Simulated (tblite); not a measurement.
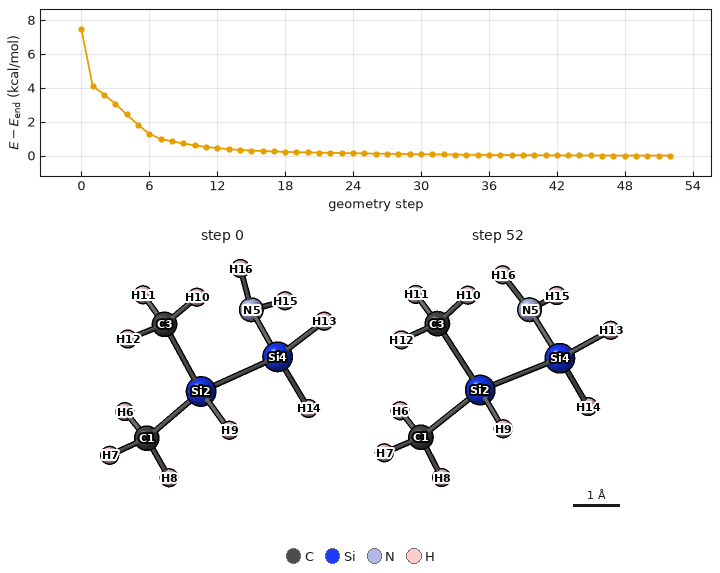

First and last geometry of a relaxation of C$_{2}$H$_{11}$NSi$_{2}$, with the history of the run. The picture is a ball-and-stick view, seen from a free direction.

These are results of GFN2-xTB geometry optimisation, gas phase in tblite 0.8.0, not measurements. 

Read the history and describe the run.

Answer. It converged. The atom that moves furthest after the best rigid fit is H13 (0.32 Å). By element the largest moves are H 0.32 Å, Si 0.16 Å, N 0.09 Å, C 0.05 Å. Near-neighbour distances that change, for instance: Si2–C3 1.840 → 1.910 Å, C1–Si2 1.847 → 1.906 Å, Si4–N5 1.687 → 1.729 Å, Si4–H14 1.490 → 1.468 Å. Among the angles between lasting bonds that change: Si4–N5–H16 109.2° → 119.0°, Si4–N5–H15 109.7° → 118.7°, N5–Si4–H13 105.8° → 113.1°. Over 52 geometry steps the energy falls by 7.47 kcal/mol.

Run time: the GFN2-xTB geometry optimisation behind this (16 atoms in its input) took 0.68 s of wall time on one thread of Intel Xeon at 2.7 GHz, with a peak memory of 0.18 GiB. The host was shared with other jobs.
